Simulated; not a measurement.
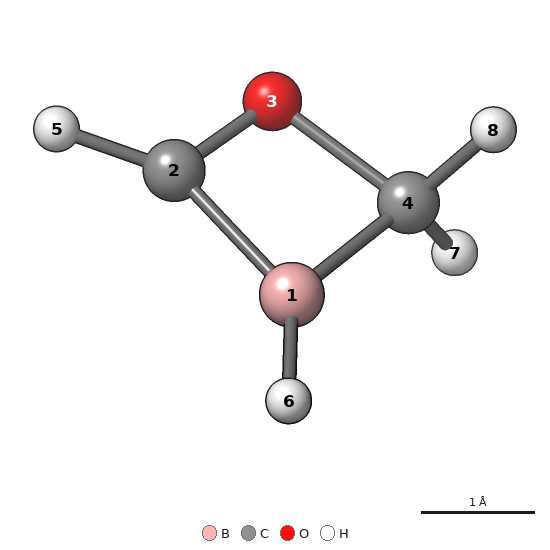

Numbered structure. Charge +1, singlet. The geometry was computed by an optimisation with PBE-D4/def2-SVP. No frequency run is at hand to confirm it as a minimum.

Give these bond angles: C2–B1–C4, C2–B1–H6, C4–B1–H6, B1–C2–O3, B1–C2–H5, O3–C2–H5, C2–O3–C4, B1–C4–O3, B1–C4–H7, O3–C4–H7, H7–C4–H8.

```tsv
angle	degrees
C2–B1–C4	82.2
C2–B1–H6	138.0
C4–B1–H6	139.9
B1–C2–O3	94.9
B1–C2–H5	147.0
O3–C2–H5	118.1
C2–O3–C4	96.6
B1–C4–O3	86.3
B1–C4–H7	120.1
O3–C4–H7	107.7
H7–C4–H8	110.3
```

Cost: the run behind this (8 atoms in its input) needed 19 s (wall time) on 2 threads of Intel Xeon Platinum 8259CL. The host was shared, so the time is rough. The program was a development build.
